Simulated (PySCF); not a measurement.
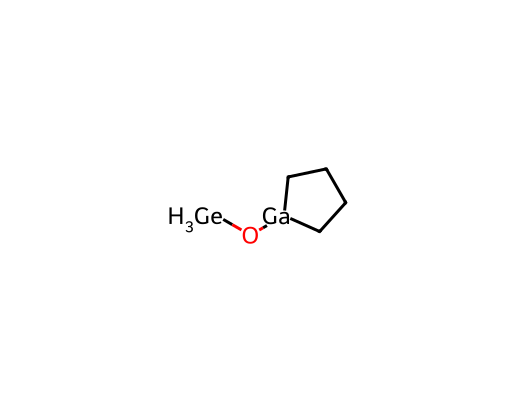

The drawing above gives the connectivity. The computed structure is the end point of a PBE0-D3(BJ)/def2-SVP optimisation. No frequency run is at hand to confirm it as a minimum.

What does the molecule look like in three dimensions?

The molecule is C4H11GaGeO. SMILES: `[GeH3][O][Ga]1[CH2]CC[CH2]1`. The point group is C1. Coordination: 1 Ge tetrahedral; 1 O bent; 1 Ga trigonal planar; 4 C tetrahedral.

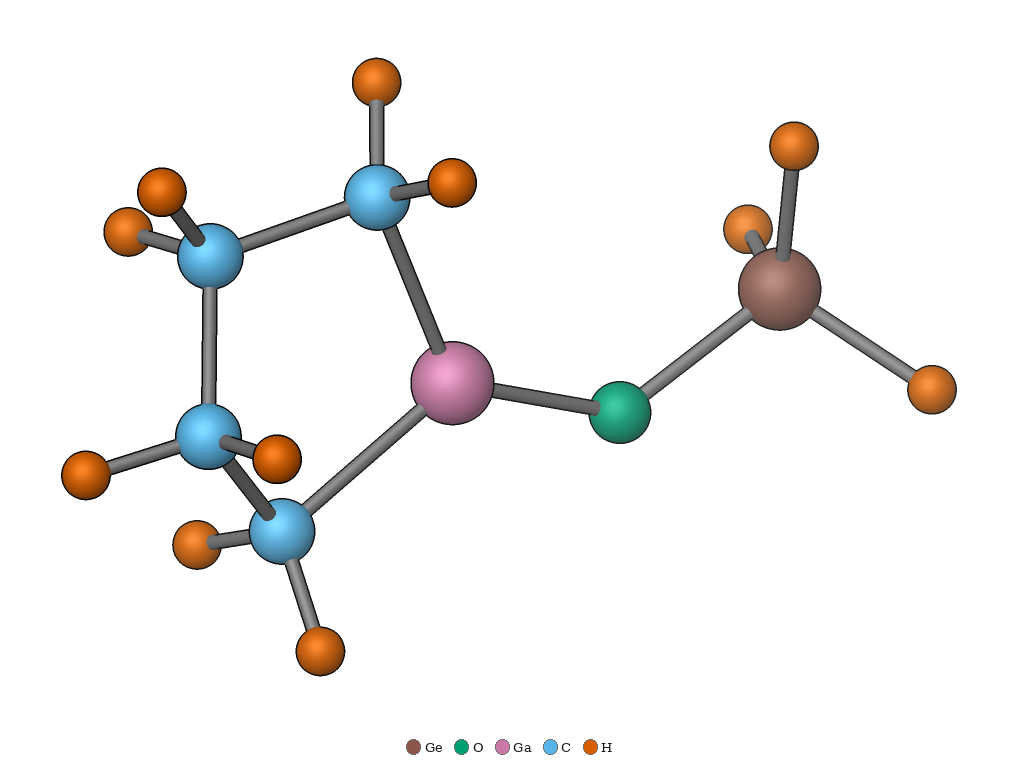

The PBE0-D3(BJ)/def2-SVP geometry optimisation behind this (18 atoms in its input) took 8.1 min of wall time on one thread of Arm Neoverse V1, with a peak memory of 1.1 GiB. The host was shared with other jobs, which can slow a run.
